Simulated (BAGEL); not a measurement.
**triplet C3H4N2: levels of theory compared**

We compute a comparison of 4 runs (ROHF/6-31G*, UHF/6-31G*, ROHF/cc-pVDZ, UHF/cc-pVDZ) of triplet C3H4N2. 

Program for the calculation: BAGEL 1.2.2.

2 further runs of the same task are left out: 2 set aside as unsound or not needed.

**1. The molecule**

C3H4N2: 9 atoms, total charge 0, spin state triplet. As SMILES of the parent species, `[H]/N=C1/C=NC1`. Geometry: relaxed at GFN2-xTB. That shape belongs to the parent species and isn't relaxed for this state.

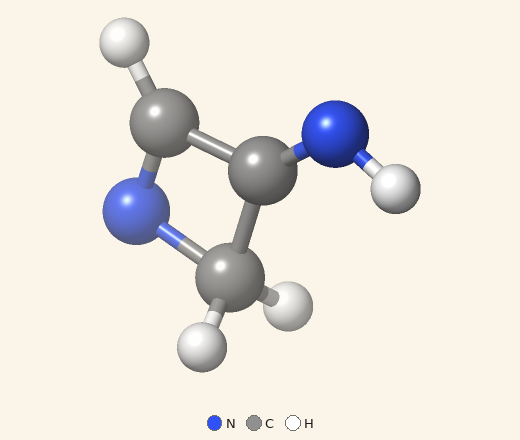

Viewed from a chosen angle; nitrogen blue, carbon grey, hydrogen white.

**2. The energy at ROHF/6-31G(d) (density fitting with qzvpp-jkfit, spherical functions) (run 1)**

The input, input.json:

```json
{ "bagel": [

{
  "title": "molecule",
  "basis": "6-31gs.json",
  "df_basis": "qzvpp-jkfit",
  "angstrom": true,
  "geometry": [
    { "atom": "N", "xyz": [   -0.453730,    1.616430,   -0.683740 ] },
    { "atom": "C", "xyz": [   -0.035990,    0.514160,   -0.278280 ] },
    { "atom": "C", "xyz": [    1.215770,   -0.239490,   -0.433020 ] },
    { "atom": "N", "xyz": [    0.878370,   -1.240030,    0.297060 ] },
    { "atom": "C", "xyz": [   -0.463290,   -0.679310,    0.590350 ] },
    { "atom": "H", "xyz": [   -1.391810,    1.878830,   -0.387310 ] },
    { "atom": "H", "xyz": [    2.142500,   -0.079590,   -0.954370 ] },
    { "atom": "H", "xyz": [   -1.273170,   -1.294370,    0.200300 ] },
    { "atom": "H", "xyz": [   -0.618670,   -0.476630,    1.649020 ] }
  ]
},
{ "title": "rohf", "nopen": 2 },
{ "title": "print", "file": "orbitals.molden", "orbitals": true }

]}
```

The basis set 6-31G* is read from a file made from the Basis Set Exchange's data (not shown).

Run with:

```sh
$ BAGEL_NUM_THREADS=1 BAGEL input.json > input.out
```

The log of the run:

```text
* using 1 threads per process

  ===============================================================
  ===============================================================

  *** Geometry ***

  { "atom" : "N", "xyz" : [     -0.857425,      3.054610,     -1.292081 ] },
  { "atom" : "C", "xyz" : [     -0.068011,      0.971622,     -0.525873 ] },
  { "atom" : "C", "xyz" : [      2.297472,     -0.452571,     -0.818289 ] },
  { "atom" : "N", "xyz" : [      1.659879,     -2.343317,      0.561362 ] },
  { "atom" : "C", "xyz" : [     -0.875491,     -1.283710,      1.115600 ] },
  { "atom" : "H", "xyz" : [     -2.630140,      3.550474,     -0.731910 ] },
  { "atom" : "H", "xyz" : [      4.048738,     -0.150403,     -1.803498 ] },
  { "atom" : "H", "xyz" : [     -2.405943,     -2.446005,      0.378512 ] },
  { "atom" : "H", "xyz" : [     -1.169117,     -0.900700,      3.116196 ] },

  Number of auxiliary basis functions:      451

  Since a DF basis is specified, we compute 2- and 3-index integrals:
    o Being stored without compression. Storage requirement is 0.022 GB

  Number of basis functions:       78
  Number of electrons      :       36

    * METHOD: MOLECULE                             0.20

  *** Open-shell HF ***

  === Nuclear Repulsion ===
   155.2161748582

      * DIIS with orbital gradients will be used.

  === ROHF iteration (6-31gs.json) ===
      0       -224.30314815          0.04314597           0.11
      1       -224.46421752          0.03025167           0.11
      2       -224.51315772          0.02181380           0.11
      3       -224.57019364          0.00433176           0.11
      4       -224.57827783          0.00329478           0.11
      5       -224.58674524          0.00289620           0.11
      6       -224.59739413          0.00173202           0.11
      7       -224.60022107          0.00073777           0.11
      8       -224.60091716          0.00064681           0.11
      9       -224.60116160          0.00038041           0.11
     10       -224.60152358          0.00043441           0.11
     11       -224.60160049          0.00020267           0.11
     12       -224.60180679          0.00013106           0.11
     13       -224.60185244          0.00003477           0.11
     14       -224.60191398          0.00001856           0.11
     15       -224.60190495          0.00000893           0.11
[... 19 lines of this table left out ...]
     35       -224.60191288          0.00000015           0.11
     36       -224.60191284          0.00000035           0.11
     37       -224.60191288          0.00000008           0.11
     38       -224.60191288          0.00000007           0.11
     39       -224.60191287          0.00000011           0.11
     40       -224.60191288          0.00000001           0.11
     41       -224.60191288          0.00000001           0.11
     42       -224.60191288          0.00000001           0.12
    * SCF iteration converged.

    * S^2 (ROHF) is 2.0000

    * Permanent dipole moment:
           (    0.975714,    -1.205393,     0.219842) a.u.

    * METHOD: ROHF                                 4.76

    * METHOD: PRINT                                0.01

  ===============================================================
```

It took 5.4 s on 1 thread of Arm Neoverse V2, shared host; peak memory 0.1 GiB.

**3. The energy at UHF/6-31G(d) (density fitting with qzvpp-jkfit, spherical functions) (run 2)**

The input, input.json:

```json
{ "bagel" : [

{
  "title" : "molecule",
  "basis" : "6-31gs.json",
  "df_basis" : "qzvpp-jkfit",
  "angstrom" : true,
  "geometry" : [
    { "atom" : "N", "xyz" : [   -0.453730,    1.616430,   -0.683740 ] },
    { "atom" : "C", "xyz" : [   -0.035990,    0.514160,   -0.278280 ] },
    { "atom" : "C", "xyz" : [    1.215770,   -0.239490,   -0.433020 ] },
    { "atom" : "N", "xyz" : [    0.878370,   -1.240030,    0.297060 ] },
    { "atom" : "C", "xyz" : [   -0.463290,   -0.679310,    0.590350 ] },
    { "atom" : "H", "xyz" : [   -1.391810,    1.878830,   -0.387310 ] },
    { "atom" : "H", "xyz" : [    2.142500,   -0.079590,   -0.954370 ] },
    { "atom" : "H", "xyz" : [   -1.273170,   -1.294370,    0.200300 ] },
    { "atom" : "H", "xyz" : [   -0.618670,   -0.476630,    1.649020 ] }
  ]
},
{
  "title" : "uhf",
  "charge" : 0,
  "nopen" : 2
},
{
  "title" : "print",
  "file" : "orbitals.molden",
  "orbitals" : true
}

]}
```

The basis set 6-31G* is read from a file made from the Basis Set Exchange's data (not shown).

Run with:

```sh
$ BAGEL_NUM_THREADS=1 BAGEL input.json > input.out
```

The log of the run:

```text
* using 1 threads per process

  ===============================================================
  ===============================================================

  *** Geometry ***

  { "atom" : "N", "xyz" : [     -0.857425,      3.054610,     -1.292081 ] },
  { "atom" : "C", "xyz" : [     -0.068011,      0.971622,     -0.525873 ] },
  { "atom" : "C", "xyz" : [      2.297472,     -0.452571,     -0.818289 ] },
  { "atom" : "N", "xyz" : [      1.659879,     -2.343317,      0.561362 ] },
  { "atom" : "C", "xyz" : [     -0.875491,     -1.283710,      1.115600 ] },
  { "atom" : "H", "xyz" : [     -2.630140,      3.550474,     -0.731910 ] },
  { "atom" : "H", "xyz" : [      4.048738,     -0.150403,     -1.803498 ] },
  { "atom" : "H", "xyz" : [     -2.405943,     -2.446005,      0.378512 ] },
  { "atom" : "H", "xyz" : [     -1.169117,     -0.900700,      3.116196 ] },

  Number of auxiliary basis functions:      451

  Since a DF basis is specified, we compute 2- and 3-index integrals:
    o Being stored without compression. Storage requirement is 0.022 GB

  Number of basis functions:       78
  Number of electrons      :       36

    * METHOD: MOLECULE                             0.20

  *** Open-shell HF ***

  === Nuclear Repulsion ===
   155.2161748582

      * DIIS with orbital gradients will be used.

  === UHF iteration (6-31gs.json) ===
      0       -224.30314815          0.04314597           0.11
      1       -224.47906620          0.02958285           0.11
      2       -224.53579355          0.02033751           0.11
      3       -224.58728630          0.00392142           0.10
      4       -224.59700893          0.00303034           0.11
      5       -224.60735205          0.00240605           0.11
      6       -224.61856002          0.00142361           0.11
      7       -224.61945976          0.00074151           0.11
      8       -224.62075442          0.00042073           0.11
      9       -224.62127925          0.00024482           0.11
     10       -224.62154239          0.00013967           0.11
     11       -224.62158494          0.00004911           0.11
     12       -224.62159145          0.00003709           0.11
     13       -224.62159416          0.00001839           0.11
     14       -224.62159474          0.00000978           0.11
     15       -224.62159496          0.00000521           0.11
     16       -224.62159500          0.00000412           0.11
     17       -224.62159503          0.00000372           0.11
     18       -224.62159506          0.00000339           0.11
     19       -224.62159509          0.00000323           0.11
     20       -224.62159511          0.00000315           0.11
     21       -224.62159515          0.00000306           0.11
     22       -224.62159521          0.00000286           0.10
     23       -224.62159533          0.00000254           0.11
     24       -224.62159546          0.00000203           0.11
     25       -224.62159554          0.00000146           0.11
     26       -224.62159558          0.00000106           0.11
     27       -224.62159560          0.00000063           0.11
     28       -224.62159560          0.00000041           0.11
     29       -224.62159560          0.00000034           0.11
     30       -224.62159560          0.00000023           0.11
     31       -224.62159560          0.00000016           0.11
     32       -224.62159560          0.00000014           0.11
     33       -224.62159560          0.00000011           0.11
     34       -224.62159560          0.00000006           0.11
     35       -224.62159560          0.00000005           0.11
     36       -224.62159560          0.00000004           0.11
     37       -224.62159560          0.00000002           0.11
     38       -224.62159560          0.00000001           0.11
     39       -224.62159560          0.00000001           0.11
     40       -224.62159560          0.00000001           0.11
    * SCF iteration converged.

    * S^2 (UHF) is 2.1599

    * Permanent dipole moment:
           (    0.988272,    -1.058187,     0.131962) a.u.

    * METHOD: UHF                                  4.48

    * METHOD: PRINT                                0.01

  ===============================================================
```

Wall time 5.1 s (1 thread of Arm Neoverse V2, shared host); peak memory 0.1 GiB.

Run 3 isn't shown in full; the table further down has it.

**4. A single-point energy at UHF/cc-pVDZ (density fitting with qzvpp-jkfit) (run 4)**

The input, input.json:

```json
{ "bagel": [

{
  "title": "molecule",
  "basis": "cc-pvdz.json",
  "df_basis": "qzvpp-jkfit",
  "angstrom": "true",
  "geometry": [
    { "atom": "N", "xyz": [      -0.453730,       1.616430,      -0.683740 ] },
    { "atom": "C", "xyz": [      -0.035990,       0.514160,      -0.278280 ] },
    { "atom": "C", "xyz": [       1.215770,      -0.239490,      -0.433020 ] },
    { "atom": "N", "xyz": [       0.878370,      -1.240030,       0.297060 ] },
    { "atom": "C", "xyz": [      -0.463290,      -0.679310,       0.590350 ] },
    { "atom": "H", "xyz": [      -1.391810,       1.878830,      -0.387310 ] },
    { "atom": "H", "xyz": [       2.142500,      -0.079590,      -0.954370 ] },
    { "atom": "H", "xyz": [      -1.273170,      -1.294370,       0.200300 ] },
    { "atom": "H", "xyz": [      -0.618670,      -0.476630,       1.649020 ] }
  ]
},

{
  "title": "uhf",
  "nopen": 2
},

{
  "title": "print",
  "file": "orbitals.molden",
  "orbitals": "true"
}

]}
```

The basis set cc-pVDZ is read from a file made from the Basis Set Exchange's data (not shown).

Run with:

```sh
$ BAGEL_NUM_THREADS=1 BAGEL input.json > input.out
```

The log of the run:

```text
* using 1 threads per process

  ===============================================================
  ===============================================================

  *** Geometry ***

  { "atom" : "N", "xyz" : [     -0.857425,      3.054610,     -1.292081 ] },
  { "atom" : "C", "xyz" : [     -0.068011,      0.971622,     -0.525873 ] },
  { "atom" : "C", "xyz" : [      2.297472,     -0.452571,     -0.818289 ] },
  { "atom" : "N", "xyz" : [      1.659879,     -2.343317,      0.561362 ] },
  { "atom" : "C", "xyz" : [     -0.875491,     -1.283710,      1.115600 ] },
  { "atom" : "H", "xyz" : [     -2.630140,      3.550474,     -0.731910 ] },
  { "atom" : "H", "xyz" : [      4.048738,     -0.150403,     -1.803498 ] },
  { "atom" : "H", "xyz" : [     -2.405943,     -2.446005,      0.378512 ] },
  { "atom" : "H", "xyz" : [     -1.169117,     -0.900700,      3.116196 ] },

  Number of auxiliary basis functions:      451

  Since a DF basis is specified, we compute 2- and 3-index integrals:
    o Being stored without compression. Storage requirement is 0.029 GB

  Number of basis functions:       90
  Number of electrons      :       36

    * METHOD: MOLECULE                             0.21

  *** Open-shell HF ***

  === Nuclear Repulsion ===
   155.2161748582

      * DIIS with orbital gradients will be used.

  === UHF iteration (cc-pvdz.json) ===
      0       -224.34510906          0.03038357           0.13
      1       -224.51714072          0.02166379           0.13
      2       -224.56706543          0.01440868           0.13
      3       -224.60972772          0.00340682           0.13
      4       -224.61892547          0.00254107           0.13
      5       -224.62916851          0.00204270           0.13
      6       -224.64052788          0.00124391           0.13
      7       -224.64157529          0.00065447           0.13
      8       -224.64288065          0.00040837           0.13
      9       -224.64334545          0.00021845           0.13
     10       -224.64361891          0.00013449           0.13
     11       -224.64367512          0.00006329           0.13
     12       -224.64368851          0.00002964           0.13
     13       -224.64369090          0.00001912           0.13
     14       -224.64369176          0.00000856           0.13
     15       -224.64369191          0.00000532           0.13
     16       -224.64369194          0.00000419           0.13
     17       -224.64369197          0.00000383           0.13
     18       -224.64369200          0.00000363           0.13
     19       -224.64369205          0.00000339           0.13
     20       -224.64369208          0.00000327           0.13
     21       -224.64369212          0.00000314           0.13
     22       -224.64369220          0.00000287           0.13
     23       -224.64369237          0.00000233           0.13
     24       -224.64369244          0.00000175           0.13
     25       -224.64369251          0.00000116           0.13
     26       -224.64369252          0.00000066           0.13
     27       -224.64369252          0.00000043           0.13
     28       -224.64369252          0.00000026           0.13
     29       -224.64369253          0.00000013           0.13
     30       -224.64369253          0.00000007           0.13
     31       -224.64369253          0.00000005           0.13
     32       -224.64369253          0.00000003           0.13
     33       -224.64369253          0.00000002           0.13
     34       -224.64369253          0.00000001           0.13
    * SCF iteration converged.

    * S^2 (UHF) is 2.1558

    * Permanent dipole moment:
           (    0.968400,    -1.071258,     0.147980) a.u.

    * METHOD: UHF                                  4.60

    * METHOD: PRINT                                0.01

  ===============================================================
```

Wall time 5.1 s (1 thread of Arm Neoverse V2, shared host); peak memory 0.12 GiB.

**5. All runs side by side**

| run | level | energy (Eh) | dipole moment (D) | ⟨S²⟩ | wall time |
| --- | --- | --- | --- | --- | --- |
| 1 | ROHF/6-31G* (density fitting with qzvpp-jkfit, spherical functions) | -224.601913 | 3.98 | 2.000 | 5.4 s |
| 2 | UHF/6-31G* (density fitting with qzvpp-jkfit, spherical functions) | -224.621596 | 3.70 | 2.160 | 5.1 s |
| 3 | ROHF/cc-pVDZ (density fitting with qzvpp-jkfit) | -224.623661 | 3.95 | 2.000 | 6.3 s |
| 4 | UHF/cc-pVDZ (density fitting with qzvpp-jkfit) | -224.643693 | 3.69 | 2.156 | 5.1 s |

**6. Summary of results**

| quantity | value |
| --- | --- |
| run 4: total energy | -224.64369 Eh |
| run 4: dipole moment | 3.69 D |
| run 4: ⟨S²⟩ | 2.156 |

What this shows: The dipole moment (its size) runs from 3.69 D (UHF/cc-pVDZ) to 3.98 D (ROHF/6-31G*). The two ends differ in method and basis. Spin contamination of the reference: run 2 ⟨S²⟩ = 2.16, run 4 ⟨S²⟩ = 2.16. All runs together took 22 s, the longest 6.3 s.
